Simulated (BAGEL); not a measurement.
**HF/STO-3G (density fitting with qzvpp-jkfit) run of GeNH2F (SMILES [NH2][Ge][F])**

What is the energy change on altering one bond length of GeNH2F at HF/STO-3G (density fitting with qzvpp-jkfit)? 

Program for the calculation: BAGEL 1.2.2.

## 1. The system as given

GeNH2F has 5 atoms, charge 0, and is taken as a singlet. SMILES: `[NH2][Ge][F]`. The coordinates come from a PBE0-D4/def2-TZVP relaxation. This is one conformer, not always the lowest.

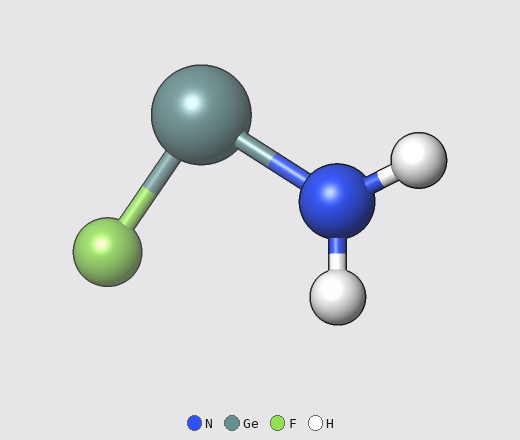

Viewed from a chosen angle; nitrogen blue, germanium teal, fluorine green, hydrogen white.

## 2. The energy at HF/STO-3G (density fitting with qzvpp-jkfit)

Input file hf.json:

```json
{ "bagel": [

{
  "title": "molecule",
  "basis": "sto-3g",
  "df_basis": "qzvpp-jkfit",
  "angstrom": true,
  "geometry": [
    { "atom": "N", "xyz": [   -0.477700,    0.347600,   -0.204700 ] },
    { "atom": "Ge", "xyz": [    0.434100,   -0.305200,    1.217200 ] },
    { "atom": "F", "xyz": [    1.598300,   -1.203900,    0.235500 ] },
    { "atom": "H", "xyz": [   -1.280100,    0.952600,   -0.130600 ] },
    { "atom": "H", "xyz": [   -0.224500,    0.135300,   -1.158700 ] }
  ]
},
{ "title": "hf" },
{ "title": "print", "file": "orbitals.molden", "orbitals": true }

]}
```

Run with:

```
BAGEL_NUM_THREADS=1 BAGEL hf.json > hf.out
```

What it wrote:

```text
* using 1 threads per process

  ===============================================================
  ===============================================================

  *** Geometry ***

  { "atom" : "N", "xyz" : [     -0.902722,      0.656869,     -0.386827 ] },
  { "atom" : "Ge", "xyz" : [      0.820330,     -0.576744,      2.300175 ] },
  { "atom" : "F", "xyz" : [      3.020349,     -2.275041,      0.445031 ] },
  { "atom" : "H", "xyz" : [     -2.419038,      1.800153,     -0.246798 ] },
  { "atom" : "H", "xyz" : [     -0.424244,      0.255680,     -2.189626 ] },

  Number of auxiliary basis functions:      456

  Since a DF basis is specified, we compute 2- and 3-index integrals:
    o Being stored without compression. Storage requirement is 0.003 GB

  Number of basis functions:       30
  Number of electrons      :       50

    * METHOD: MOLECULE                             0.14

  *** RHF ***

  === Nuclear Repulsion ===
   188.5837836184

      * DIIS with orbital gradients will be used.

  === RHF iteration (sto-3g) ===
      0      -2204.62853047          0.01297079           0.02
      1      -2204.69078494          0.00431600           0.02
      2      -2204.69655176          0.00096541           0.02
      3      -2204.69726593          0.00025706           0.02
      4      -2204.69731261          0.00007399           0.02
      5      -2204.69731588          0.00001909           0.02
      6      -2204.69731607          0.00000523           0.02
      7      -2204.69731608          0.00000156           0.02
      8      -2204.69731608          0.00000048           0.02
      9      -2204.69731608          0.00000017           0.02
     10      -2204.69731608          0.00000005           0.02
     11      -2204.69731608          0.00000002           0.02
     12      -2204.69731608          0.00000001           0.02
    * SCF iteration converged.

    * Permanent dipole moment:
           (    0.415314,    -0.310050,     0.106533) a.u.

    * METHOD: HF                                   0.33

    * METHOD: PRINT                                0.00

  ===============================================================
```

It took 0.6 s on 1 thread of Arm Neoverse V1, shared host.

## 3. The distorted shape

Input file input.json:

```json
{ "bagel": [

{
  "title": "molecule",
  "basis": "sto-3g",
  "df_basis": "qzvpp-jkfit",
  "angstrom": true,
  "geometry": [
    { "atom": "N", "xyz": [      -0.237017,       0.166128,      -0.226927 ] },
    { "atom": "Ge", "xyz": [       0.674783,      -0.486672,       1.194973 ] },
    { "atom": "F", "xyz": [       1.838983,      -1.385372,       0.213273 ] },
    { "atom": "H", "xyz": [      -1.280100,       0.952600,      -0.130600 ] },
    { "atom": "H", "xyz": [       0.016183,      -0.046172,      -1.180927 ] }
  ]
},

{ "title": "hf" },

{ "title": "print", "file": "orbitals.molden", "orbitals": true }

]}
```

Run with:

```
BAGEL_NUM_THREADS=1 BAGEL input.json > input.out
```

What it wrote:

```text
* using 1 threads per process

  ===============================================================
  ===============================================================

  *** Geometry ***

  { "atom" : "N", "xyz" : [     -0.447897,      0.313936,     -0.428830 ] },
  { "atom" : "Ge", "xyz" : [      1.275155,     -0.919677,      2.258172 ] },
  { "atom" : "F", "xyz" : [      3.475174,     -2.617974,      0.403028 ] },
  { "atom" : "H", "xyz" : [     -2.419038,      1.800153,     -0.246798 ] },
  { "atom" : "H", "xyz" : [      0.030581,     -0.087252,     -2.231629 ] },

  Number of auxiliary basis functions:      456

  Since a DF basis is specified, we compute 2- and 3-index integrals:
    o Being stored without compression. Storage requirement is 0.003 GB

  Number of basis functions:       30
  Number of electrons      :       50

    * METHOD: MOLECULE                             0.14

  *** RHF ***

  === Nuclear Repulsion ===
   186.9888656065

      * DIIS with orbital gradients will be used.

  === RHF iteration (sto-3g) ===
      0      -2204.56582919          0.01372544           0.02
      1      -2204.63076875          0.00501214           0.02
      2      -2204.63809216          0.00113685           0.02
      3      -2204.63892227          0.00041935           0.02
      4      -2204.63901072          0.00013988           0.02
      5      -2204.63902580          0.00002146           0.02
      6      -2204.63902607          0.00000552           0.02
      7      -2204.63902609          0.00000157           0.02
      8      -2204.63902609          0.00000047           0.02
      9      -2204.63902609          0.00000020           0.02
     10      -2204.63902609          0.00000007           0.02
     11      -2204.63902609          0.00000002           0.02
     12      -2204.63902609          0.00000001           0.02
    * SCF iteration converged.

    * Permanent dipole moment:
           (    0.404352,    -0.301558,     0.117280) a.u.

    * METHOD: HF                                   0.33

    * METHOD: PRINT                                0.00

  ===============================================================
```

It took 0.6 s on 1 thread of Arm Neoverse V1, shared host.

## 4. What came out

At HF/STO-3G (density fitting with qzvpp-jkfit):

| quantity | value |
| --- | --- |
| first shape: total energy | -2204.69732 Eh |
| first shape: dipole moment | 1.34 D |
| first shape: HOMO energy | -6.70 eV |
| first shape: LUMO energy | 6.03 eV |
| first shape: HOMO–LUMO gap | 12.73 eV |
| distorted shape: total energy | -2204.63903 Eh |
| distorted shape: dipole moment | 1.32 D |
| distorted shape: HOMO energy | -6.70 eV |
| distorted shape: LUMO energy | 6.03 eV |
| distorted shape: HOMO–LUMO gap | 12.74 eV |
| energy change with the N1–H4 bond stretched from 1.008 to 1.310 Å | 1.586 eV |

What this shows: With the N1–H4 bond stretched from 1.008 to 1.310 Å the energy rises by 1.59 eV (153 kJ/mol). The first shape isn't relaxed at this level, so the change isn't measured from a minimum. The minimal basis adds a large error of its own.
